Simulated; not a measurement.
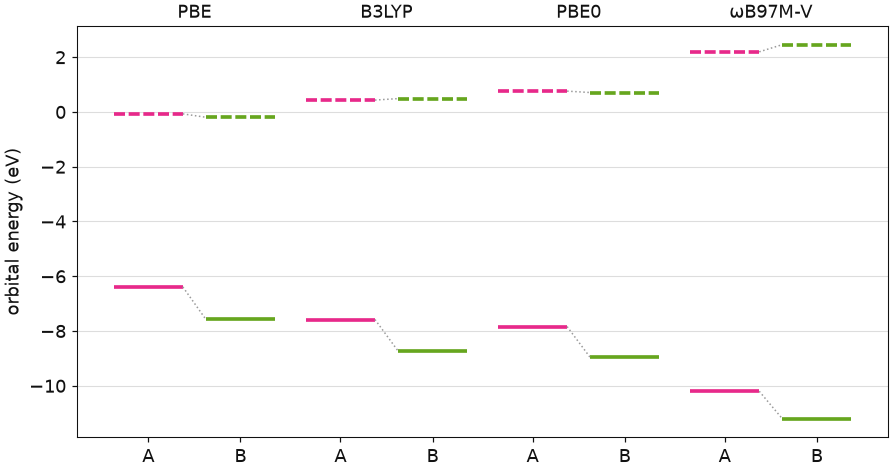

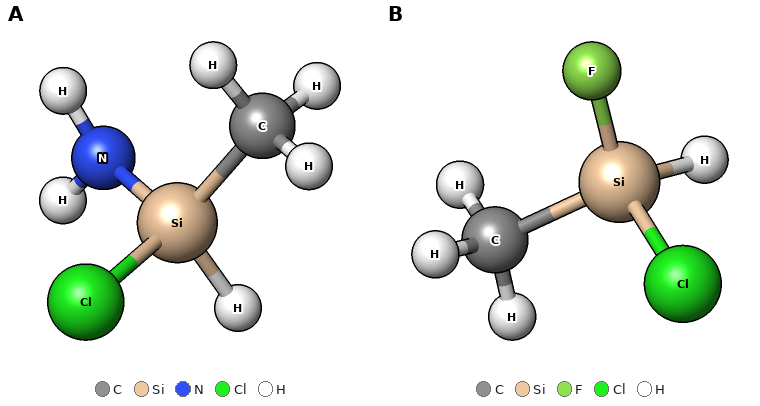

One change: A, CH₆ClNSi (SMILES C[Si@H](N)Cl), becomes B, CH₄ClFSi (SMILES C[Si@@H](F)Cl). NH₂ on Si is replaced by F. HOMO (solid) and LUMO (dashed) computed in def2-TZVPP at PBE0-D4/def2-TZVP geometries, both minima by their frequencies, gas phase. Empty levels above zero depend strongly on the basis.

### What does the change do to HOMO and LUMO?

PBE: the HOMO falls by 1.19 eV, the LUMO falls by 0.12 eV, and the separation goes from 6.32 to 7.38 eV. B3LYP: the HOMO falls by 1.15 eV, the LUMO rises by 0.05 eV, and the separation goes from 8.01 to 9.22 eV. PBE0: the HOMO falls by 1.13 eV, the LUMO falls by 0.05 eV, and the separation goes from 8.60 to 9.67 eV. ωB97M-V: the HOMO falls by 1.00 eV, the LUMO rises by 0.26 eV, and the separation goes from 12.40 to 13.66 eV.

### Do the functionals agree on the effect?

Not on every direction; the HOMO shift lies between −1.19 and −1.00 eV and the LUMO shift between −0.12 and 0.26 eV, while the separations themselves differ by up to 6.3 eV between functionals.
